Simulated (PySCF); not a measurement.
# NMR shielding calculation, with input and output: C4H10O2SSi

- system: C4H10O2SSi
- method: GIAO mPW1PW91/cc-pVDZ NMR shielding, non-relativistic, gas phase (PySCF 2.14.0)

The geometry comes from this level: GFN1-xTB. Figures and captions count atoms from 1; the log counts them from 0 in places.

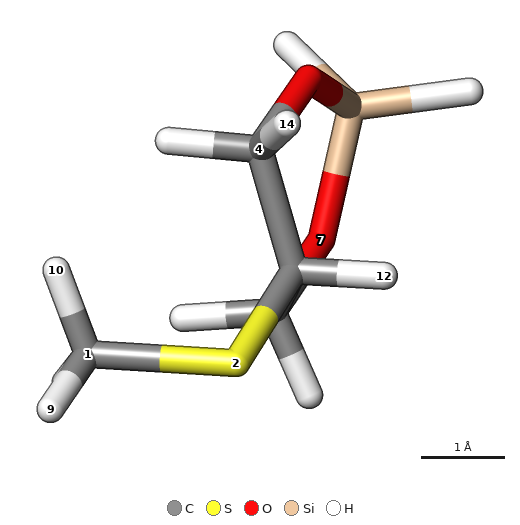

**Figure 1.** The input geometry (stick view, seen at a tilt; atoms are numbered from 1 in the order of the input).

**Results in brief**

| quantity | value |
| --- | --- |
| outcome | converged |
| total energy | −996.583784 hartree |
| HOMO | −6.50 eV |
| LUMO | 0.90 eV |
| dipole moment | 1.36 D |
| isotropic shielding, C | 130.3 to 184.9 ppm |
| isotropic shielding, S | 601.5 ppm |
| isotropic shielding, O | 306.2 ppm |
| isotropic shielding, Si | 449.5 ppm |
| isotropic shielding, H | 26.9 to 30.3 ppm |
| hardware | 1 CPU thread, shared host |
| wall time | 27 s |
| peak memory | 1 GiB |

**Input**
```
{"job": {"xc": "mPW1PW91", "basis": "cc-pVDZ", "kind": "nmr", "pop": false}, "charge": 0, "multiplicity": 1}
C     -2.663748     0.408799     0.431057
S     -1.941006    -1.195865    -0.011665
C     -0.175299    -0.826221    -0.182778
C      0.453524    -0.387957     1.152712
O      1.839530    -0.138789     0.994395
Si     2.680115     0.292398    -0.349208
O      1.490364     0.384637    -1.477815
C      0.100275     0.141681    -1.348218
H     -3.729298     0.218887     0.540970
H     -2.273631     0.787696     1.374179
H     -2.516604     1.153708    -0.349127
H      0.265734    -1.794282    -0.450104
H     -0.034806     0.519272     1.531941
H      0.315369    -1.190062     1.890462
H      3.265461     1.593169    -0.156542
H      3.608141    -0.749594    -0.700810
H     -0.273564    -0.307091    -2.278585
H     -0.419317     1.095931    -1.190821
```

The first line tells a small driver script what to run in PySCF; the rest is the geometry in Å.

Command:
```bash
OMP_NUM_THREADS=1 python <driver script> task.json out
```

**The program's output**
```
coarse grid: 15968 points
cycle   1  E = -996.4203755298  dE =  1.117e+00  |g| = 8.808e-01  |ddm| = 7.563e+00
cycle   2  E = -996.2420566812  dE =  1.783e-01  |g| = 1.313e+00  |ddm| = 2.816e+00
cycle   3  E = -996.5657404924  dE = -3.237e-01  |g| = 7.711e-02  |ddm| = 1.654e+00
cycle   4  E = -996.5669546215  dE = -1.214e-03  |g| = 3.196e-02  |ddm| = 2.022e-01
cycle   5  E = -996.5672260971  dE = -2.715e-04  |g| = 7.013e-03  |ddm| = 7.357e-02
cycle   6  E = -996.5672371251  dE = -1.103e-05  |g| = 2.305e-03  |ddm| = 1.333e-02
cycle   7  E = -996.5672385253  dE = -1.400e-06  |g| = 4.065e-04  |ddm| = 4.708e-03
final grid: 144640 points
cycle   8  E = -996.5837678460  dE = -2.588e-05  |g| = 8.280e-03  |ddm| = 5.518e-02
cycle   9  E = -996.5837557861  dE =  1.206e-05  |g| = 1.117e-02  |ddm| = 2.853e-02
cycle  10  E = -996.5837835663  dE = -2.778e-05  |g| = 7.835e-04  |ddm| = 1.607e-02
cycle  11  E = -996.5837836962  dE = -1.299e-07  |g| = 2.165e-04  |ddm| = 1.406e-03
cycle  12  E = -996.5837837062  dE = -9.954e-09  |g| = 6.043e-05  |ddm| = 3.987e-04
cycle  13  E = -996.5837837072  dE = -9.863e-10  |g| = 1.433e-05  |ddm| = 1.205e-04
```

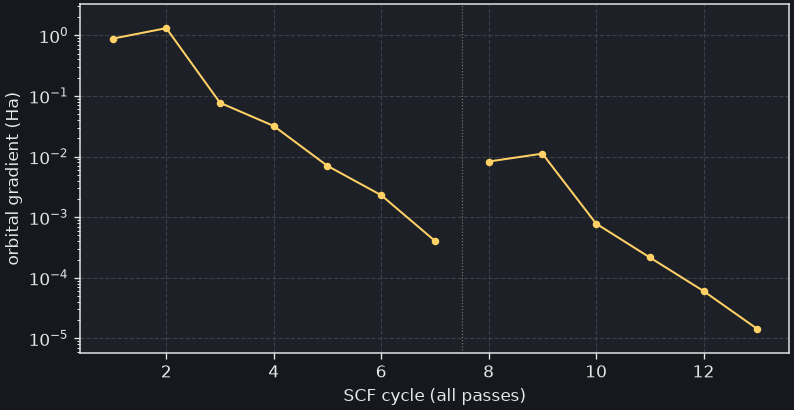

**Figure 2.** Convergence of the self-consistent field: orbital gradient against the SCF cycle. The dotted line marks the change from a coarse to the final integration grid. The first 7 cycles use a coarse grid, the final grid takes over at cycle 8, and the field converges after 13 cycles in all.

```
converged SCF energy = -996.5837837072

GIAO shielding tensors (ppm)
atom      isotropic    diamagn.    paramagn.     s11        s22        s33       span
  0 C      184.907     247.152     -62.245    174.984    180.205    199.533     24.548
  1 S      601.507    1057.353    -455.846    485.202    555.152    764.168    278.966
  2 C      150.655     250.689    -100.034    134.583    147.153    170.230     35.647
  3 C      130.289     247.248    -116.958    102.227    118.978    169.663     67.437
  4 O      306.155     390.443     -84.289    264.717    284.448    369.299    104.581
  5 Si     449.495     883.961    -434.467    401.269    466.857    480.358     79.089
  6 O      306.154     390.509     -84.355    264.723    284.446    369.292    104.569
  7 C      130.292     247.266    -116.974    102.226    118.979    169.673     67.447
  8 H       30.280      28.211       2.069     25.151     27.041     38.648     13.498
  9 H       29.702      31.128      -1.426     23.865     28.715     36.526     12.661
 10 H       29.703      31.082      -1.379     23.866     28.717     36.526     12.660
 11 H       28.981      32.975      -3.994     25.091     28.527     33.324      8.233
 12 H       27.108      33.362      -6.254     21.603     27.825     31.896     10.293
 13 H       27.123      30.222      -3.099     21.794     28.748     30.829      9.034
 14 H       27.034      30.667      -3.633     23.548     23.790     33.765     10.217
 15 H       26.938      30.542      -3.604     23.358     24.147     33.310      9.952
 16 H       27.124      30.129      -3.005     21.795     28.748     30.829      9.035
 17 H       27.108      33.315      -6.207     21.605     27.826     31.893     10.288
```

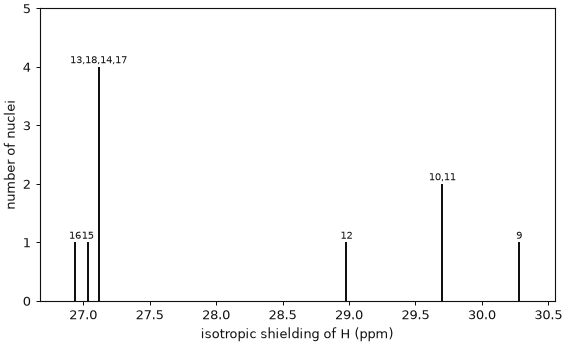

**Figure 3.** Isotropic shieldings of the hydrogen nuclei in this fixed geometry, labelled by atom number; shielding grows to the right, so chemical shift grows to the left. The least shielded is H16 (26.9 ppm), the most shielded H9 (30.3 ppm).

Hardware used: one thread of Arm Neoverse V1. The machine was shared with other jobs.
